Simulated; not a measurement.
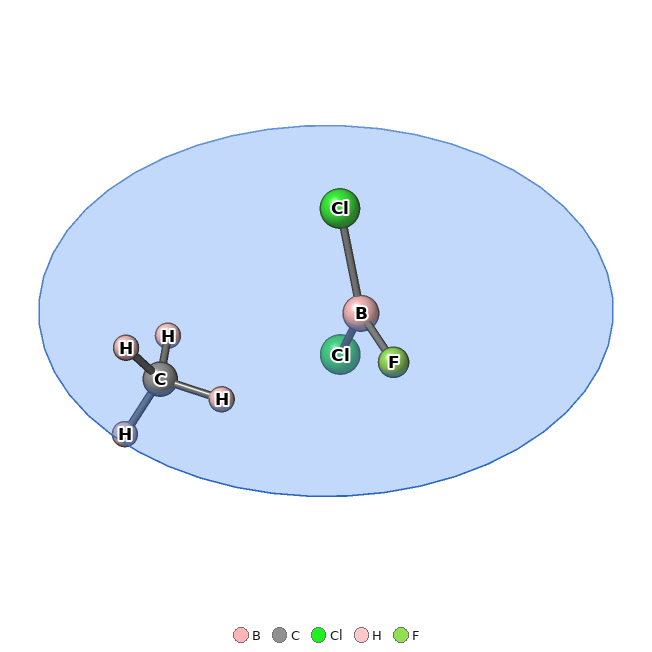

All proper rotation axes (lines) and mirror planes (discs) of the structure are drawn in. Depth is shown by fading: the farther an atom, the more it takes the colour of the background. Computed geometry: PBE0-D4/def2-TZVP optimisation. No frequency run is at hand to confirm it as a minimum.

> Name the symmetry elements and the point group.

It has 1 mirror plane. Point group Cs. The group has 2 operations. The geometry is achiral, and symmetry allows a dipole moment.

Cost: the PBE0-D4/def2-TZVP run behind this (9 atoms in its input) needed 65 s on 4 threads of Arm Neoverse V1. The host was shared with other jobs. The program was a development build.
